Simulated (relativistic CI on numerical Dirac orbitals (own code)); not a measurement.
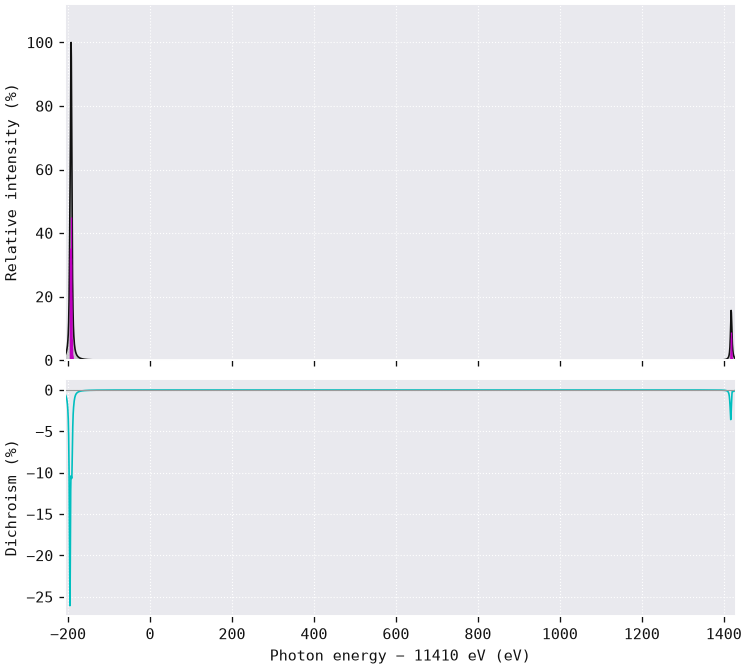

L₂,₃ X-ray absorption of Ir⁴⁺, [Xe] 4f¹⁴ 5d⁵, in a field of D4h symmetry with 10Dq = 28,450, Ds = −1,500, Dt = −480 cm⁻¹. Sticks are the strongest transitions, on a scale of their own. Multiplet model: relativistic Dirac–Coulomb–Breit theory, one configuration a step, Slater integrals scaled by 0.8, 300 K, Voigt broadening (Lorentzian 3 eV, Gaussian 1 eV full widths), computed with a radial Dirac CI code. Dichroism is for the ground state at zero temperature, magnetised by an exchange field of 10 meV on Sz.

### What does the spectrum show?

The main maxima lie at 11217.5 eV (100) and 12828.0 eV (16), heights in % of the largest; the centroid is at 11409.9 eV. The lower edge holds 0.88 of the intensity (branching ratio, edges parted at 12026 eV), and the core spin-orbit splitting of the orbitals is 1640 eV. The ground state has S = 0.67. The circular dichroism (Δm = −1 less Δm = +1) is largest at 11214.5 eV, −26 % of the isotropic maximum; its integrals over the lower and upper edge are −0.074 and −0.008 of the sum over the three polarisations. The magnetised ground state has ⟨Lz⟩ = −0.81 and ⟨Sz⟩ = −0.27.

Caveat: free-ion energies, so absolute edge positions are off by a few eV from solids.
